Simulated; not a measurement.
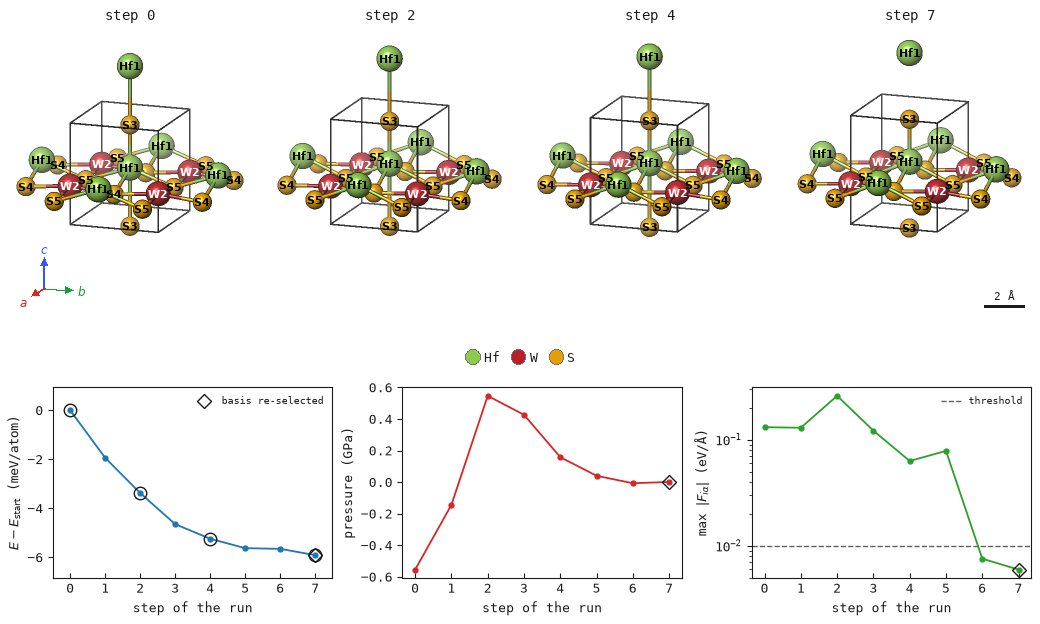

Frames of a relaxation of solid HfWS$_{3}$ (built on the tetragonal perovskite type), marked on the history of the run. A ball-and-stick model of the cell of the calculation, seen slightly off an axis.

Case: tetragonal perovskite type (P4mm, No. 99).

Method: DFT PBE, scalar-relativistic, plane waves, PAW. Settings: plane-wave cutoff 420 eV; k-point mesh 8 × 8 × 8; occupations gaussian; smearing width 0.1 eV; collinear spin; cell and atoms relaxed; force threshold 0.01 eV/Å; at most 80 steps.

### What happens along the run?

The energy falls by 5.9 meV per atom in 6 accepted moves (7 points after the start). The largest force component goes from 0.13 to 0.0059 eV/Å. The pressure goes from −0.55 to 0.00 GPa. At 1 point the geometry stayed and the basis and grid were re-selected for the new cell (energy shift of 0.3 meV per atom at most each time). The largest move relative to the cell is that of Hf1, 0.11 Å along +c. By element the largest moves are Hf 0.11 Å, S 0.07 Å, W 0.05 Å. The volume changes by +3.7 %, with a = b 4.800 → 4.721 Å (−1.6 %), c 5.366 → 5.750 Å (+7.2 %). Some distances before and after: Hf1–S3 3.103 → 3.511 Å, W2–S4 2.412 → 2.370 Å, Hf1–S4 2.544 → 2.568 Å, Hf1–S3 (another image) 2.263 → 2.239 Å. Bond angles that change, for instance: S4–Hf1–S4 141.3° → 133.6°, Hf1–S5–Hf1 141.3° → 133.6°, S3–Hf1–S4 109.4° → 113.2°. The space group stays P4mm (No. 99). Cost: 14 min on 1 thread of Arm Neoverse V1, with other jobs on the host, peak memory 0.74 GiB. Energy changes below include the shifts from bases selected anew. From step 0 to 2: Hf1 moves most (0.10 Å), volume +0.5 %, energy −3.4 meV per atom. From step 2 to 4: S3 moves most (0.04 Å), volume +1.6 %, energy −1.9 meV per atom. From step 4 to 7: S3 moves most (0.03 Å), volume +1.4 %, energy −0.7 meV per atom.
